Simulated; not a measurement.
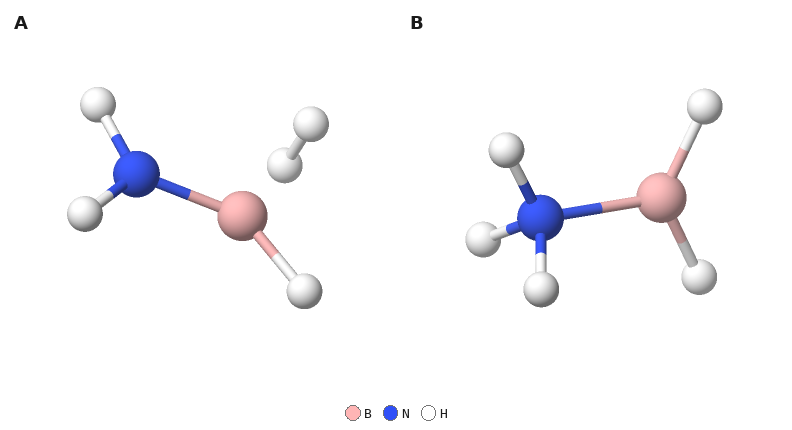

2 stationary structures of one formula. Charge +1, singlet. Geometries: PBE-D4/def2-SVP. Electronic energies: PBE-D4/def2-SVP, without zero-point energy. No frequency run is at hand to confirm each as a minimum. Each is one conformer, not always the lowest.

> Which is lowest in energy, and by how much?

B is lowest (Cs); A lies 21.3 kcal/mol above it (Cs).

Of two timed runs behind this (inputs of 7 atoms), the shorter took 3.9 s of wall time and the longer 6 s, on 2 threads of Arm Neoverse V2. The hosts were shared, so the times are rough. The program was a development build.
